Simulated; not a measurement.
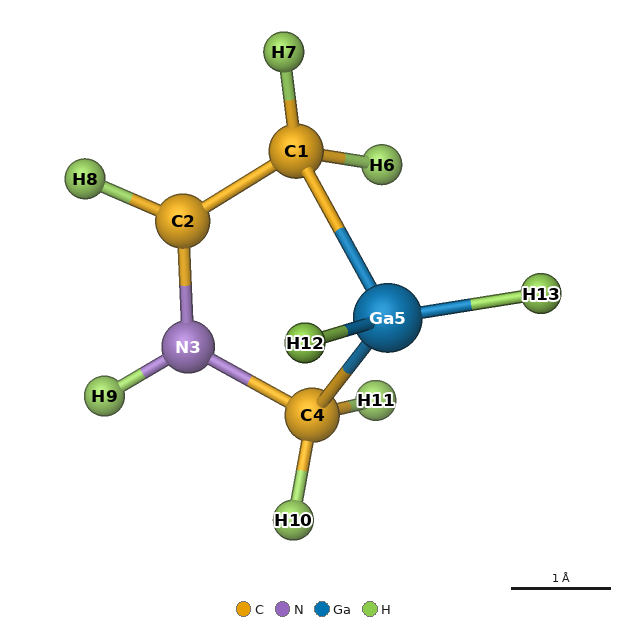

The atoms are numbered. The computed structure is the end point of a PBE0-D4/def2-TZVP optimisation. No frequency run is at hand to confirm it as a minimum.

List the bonds and their lengths.

```csv
bond,length (Å)
C1–C2,1.391
C1–Ga5,2.267
C1–H6,1.088
C1–H7,1.082
C2–N3,1.318
C2–H8,1.087
N3–C4,1.450
N3–H9,1.006
C4–Ga5,2.069
C4–H10,1.090
C4–H11,1.096
Ga5–H12,1.582
Ga5–H13,1.579
```

Cost: the PBE0-D4/def2-TZVP relaxation behind this (13 atoms in its input) needed 21 s of wall time on one NVIDIA H100 GPU, with 2 threads of AMD EPYC 7R13. The host and GPU were shared, and the program was a development build.
